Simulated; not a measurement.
Si2H7F: several calculations on one system

### Relaxation

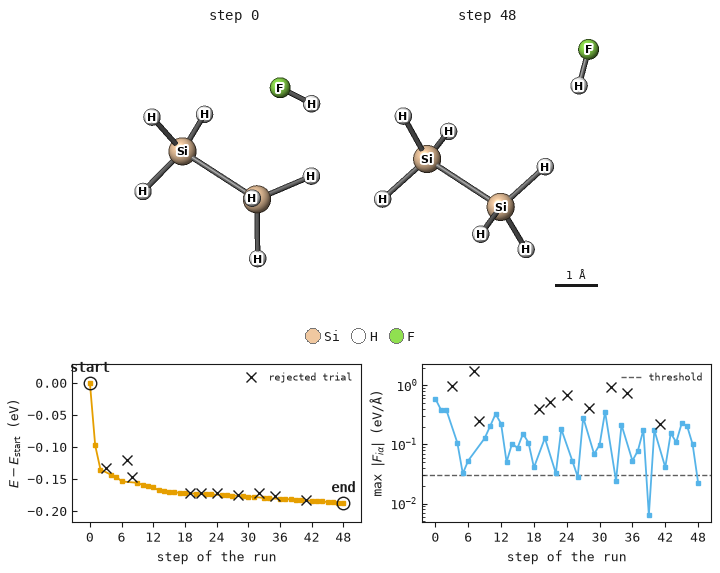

First and last geometry of a relaxation of Si₂H₇F, with the history of the run. A ball-and-stick model, seen at a tilt.

The run was meant to prepare an end point of a later path (reaction) calculation, from a guessed geometry; whether the relaxed structure still is that end point isn't judged here.

Computed with RHF/def2-SVPD. Set-up: no spin polarisation; force threshold 0.03 eV/Å; at most 50 steps.

**Did the run converge, and what did it change?**

It converged. The energy falls by 0.188 eV in 38 accepted moves (48 points after the start). Largest force component: 0.59 eV/Å at the start, 0.023 eV/Å at the end. The line search rejected the trial steps at points 3, 7, 8, 19, 21, 24, 28, 32 and more of the run, counted from 0. The forces were under the threshold at step 26 (counted from 0), but the run went on from there. The atom that moves furthest after the best rigid fit is the F atom (1.62 Å). By element the largest moves are F 1.62 Å, H 1.07 Å, Si 0.29 Å. Among the contacts that change: H–Si 1.472 → 1.490 Å, F–H 0.908 → 0.901 Å, Si–Si 2.376 → 2.371 Å. Among other motions, groups turn about Si–Si by about 45°. Cost: 52 s on 4 threads of Intel(R) Xeon(R) CPU @ 2.60GHz (Ice Lake), with other jobs on the host, peak memory 0.31 GiB.

```tsv
step	E − E(0), eV	largest force component, eV/Å	note
0	0.0000	0.5918	
1	-0.0974	0.3878	
2	-0.1350	0.3818	
3	-0.1325	0.9788	rejected
4	-0.1430	0.1070	
5	-0.1461	0.0322	
6	-0.1535	0.0534	
7	-0.1202	1.7528	rejected
8	-0.1469	0.2513	rejected
9	-0.1557	0.1274	
10	-0.1593	0.2047	
12	-0.1630	0.2233	
14	-0.1688	0.1029	
16	-0.1706	0.1517	
18	-0.1720	0.0407	
20	-0.1725	0.1284	
22	-0.1733	0.0325	
24	-0.1708	0.6947	rejected
26	-0.1753	0.0284	
28	-0.1755	0.4152	rejected
30	-0.1773	0.0988	
32	-0.1724	0.9544	rejected
34	-0.1799	0.2145	
36	-0.1808	0.0530	
38	-0.1814	0.1769	
40	-0.1832	0.1743	
42	-0.1837	0.0411	
44	-0.1848	0.1092	
46	-0.1863	0.2035	
48	-0.1876	0.0225
```

Limits of the set-up: Hartree-Fock leaves out electron correlation.

### Relaxation

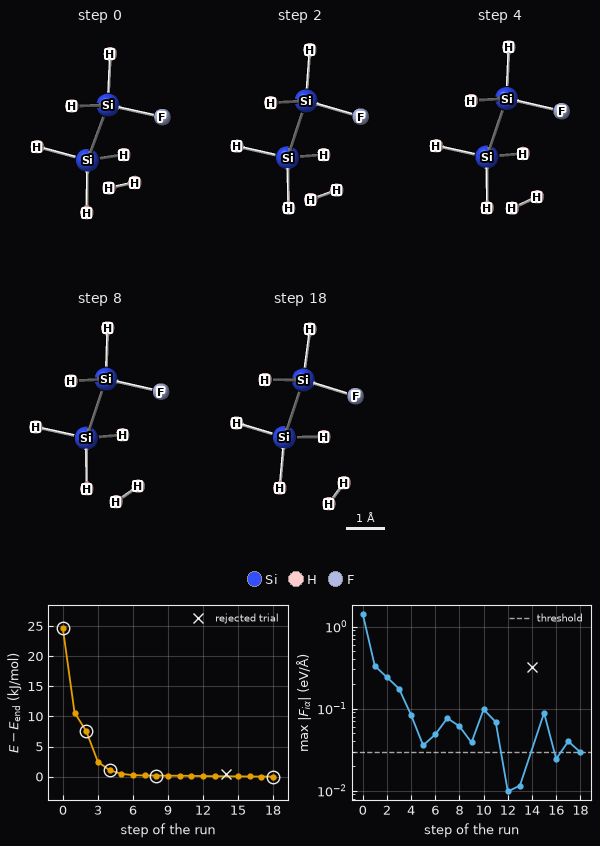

Frames of a relaxation of Si₂H₇F, marked on the history of the run. The picture is a ball-and-stick view, seen from a free direction.

The run was meant to prepare an end point of a later path (reaction) calculation, from a guessed geometry; whether the relaxed structure still is that end point isn't judged here.

Theory: RHF/def2-SVPD. Set-up: no spin polarisation; force threshold 0.03 eV/Å; at most 50 steps.

**Describe the path.**

The atom that moves furthest after the best rigid fit is an H atom (1.43 Å). Largest moves by element: H 1.43 Å, Si 0.35 Å, F 0.25 Å. Near-neighbour distances that change, for instance: H–H 0.711 → 0.748 Å, F–Si 1.612 → 1.632 Å. Among the angles between lasting bonds that change: H–Si–Si 109.4° → 112.0°. Over 17 accepted moves (18 points after the start) the energy falls by 24.6 kJ/mol. The largest force component goes from 1.4 to 0.029 eV/Å. The line search rejected the trial step at point 14 of the run, counted from 0. The forces were under the threshold at step 12 (counted from 0), but the run went on from there. From step 0 to 2: an H atom moves most (0.38 Å), energy −17.0 kJ/mol. From step 2 to 4: an H atom moves most (0.36 Å), energy −6.49 kJ/mol. From step 4 to 8: an H atom moves most (0.45 Å), energy −0.91 kJ/mol. From step 8 to 18: an H atom moves most (0.34 Å), energy −0.17 kJ/mol.

Limits of the set-up: Hartree-Fock leaves out electron correlation.

### Path

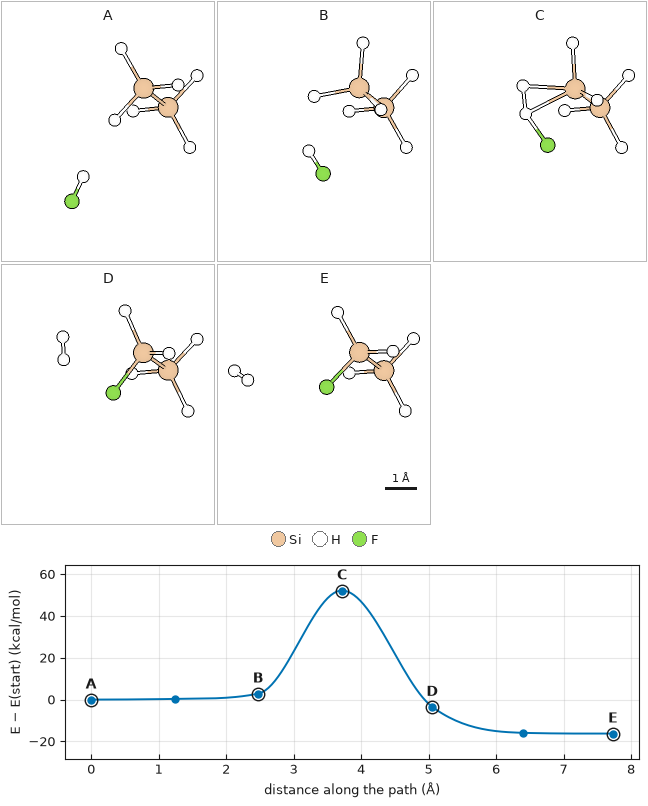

A nudged-elastic-band calculation for Si2H7F. Images are numbered from 0 (start) to 6 (end). Frames A to E are images 0, 2, 3, 4, 6. Style: ball-and-stick. Shown from a free direction.

Theory: RHF/def2-SVPD. Settings: 5 movable images; climbing image; force threshold 0.05 eV/Å; iteration limit 60; starting path through a guess of the saddle point.

What happens along the path, and what is the barrier?

Answer. Breaking: F–H (0.90 → 2.92 Å), H–Si (1.49 → 4.34 Å). Forming: H–H (2.11 → 0.75 Å), F–Si (4.36 → 1.63 Å). The energy climbs by 52.2 kcal/mol to image 3 and then falls by 68.4 kcal/mol, so the end point sits at −16.2 kcal/mol. The band converged in 24 iterations. The largest component of the band force went from 23 to 0.036 eV/Å. The climbing image converged on the top of the path. Its vibrational analysis gives one imaginary mode (1459i cm⁻¹), as a transition state must have.

Limits of the set-up: Hartree-Fock leaves out electron correlation.
